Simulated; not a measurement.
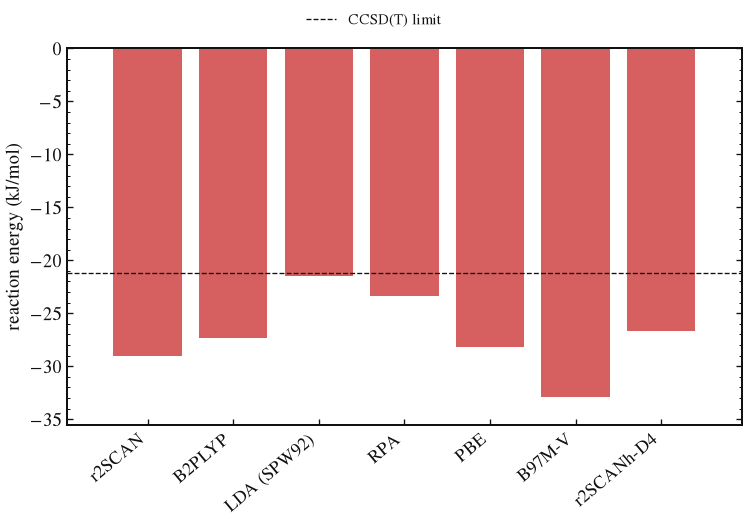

Electronic reaction energy of InN₃H₆ ([NH2][In]([NH2])[NH2]) + H₂O (O) → InN₂H₅O ([NH2][In]([NH2])[OH]) + NH₃ (N) (SMILES in brackets) at several levels (functionals in def2-TZVPP unless a basis is named), isolated molecules at PBE0-D4 triple-zeta geometries, minima by their frequencies, no zero-point or thermal terms. The line is frozen-core CCSD(T) at the basis limit (MP2 extrapolated from triple and quadruple zeta, plus CCSD(T) less MP2 in a smaller set). B2PLYP and RPA hold a correlation term that converges slowly with the basis, so part of the distance to the limit is basis error. No dispersion term is added to r2SCAN, B2PLYP and PBE. Core potentials past Kr.

**What range do the values span, the line included?**

From −32.9 kJ/mol (B97M-V) to −21.2 kJ/mol (CCSD(T) limit).

**Give the values.**

```
        level  kJ/mol  less CCSD(T) limit
       r2SCAN   −29.0                −7.8
       B2PLYP   −27.3                −6.1
  LDA (SPW92)   −21.5                −0.3
          RPA   −23.4                −2.1
          PBE   −28.2                −7.0
       B97M-V   −32.9               −11.6
   r2SCANh-D4   −26.7                −5.4
CCSD(T) limit   −21.2                 0.0
```

Note: outer-core shells are correlated without core-valence functions, which makes the correlated values less sure; spin-orbit coupling is left out, and with In it can shift these values.
